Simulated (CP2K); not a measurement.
# C 1s spectrum of 1,2-azaborine

1,2-azaborine (C₄H₆BN) as a free molecule: its C 1s excitations, computed by linear-response time-dependent DFT in CP2K (PBE with 45 % exact exchange, aug-cc-pVDZ basis) at a relaxed geometry; the core level is corrected by the GW2X method. Each line is drawn as a Gaussian of 0.6 eV full width. Dashed lines mark the ionisation thresholds.

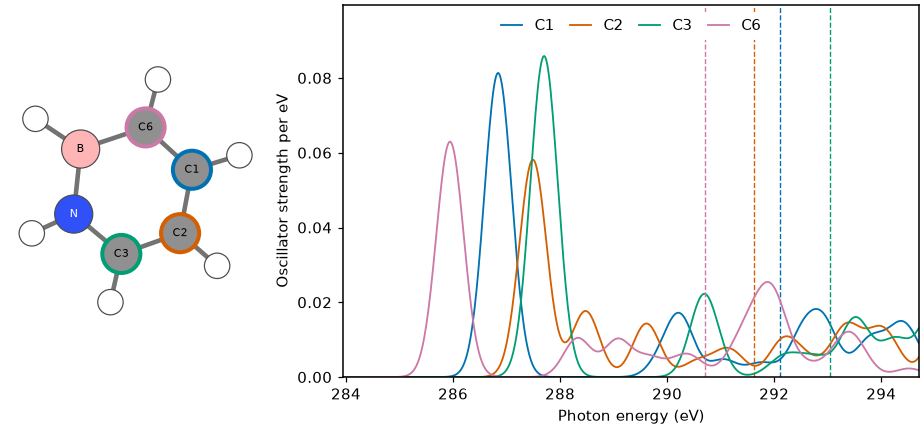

The first maxima lie at 285.9 eV for C6 (bonded to B, C and H), 286.8 eV for C1 (bonded to two C and H), 287.5 eV for C2 (bonded to two C and H) and 287.7 eV for C3 (bonded to C, N and H). The level of C3 is the deepest: its ionisation energy, 293.0 eV, exceeds that of C6 by 2.3 eV. Against measured spectra such C 1s lines come out up to 2.5 eV too high, by how much varies from molecule to molecule. Vibrations aren't included. Above the threshold the continuum is cut into single lines by the finite basis, so their positions mean little.

Run time: 44 s on 2 threads of Arm Neoverse V1, shared host (CP2K, core-level spectrum, PBEh(45%), all-electron, C4H6BN, 12 atoms, basis aug-cc-pVDZ).
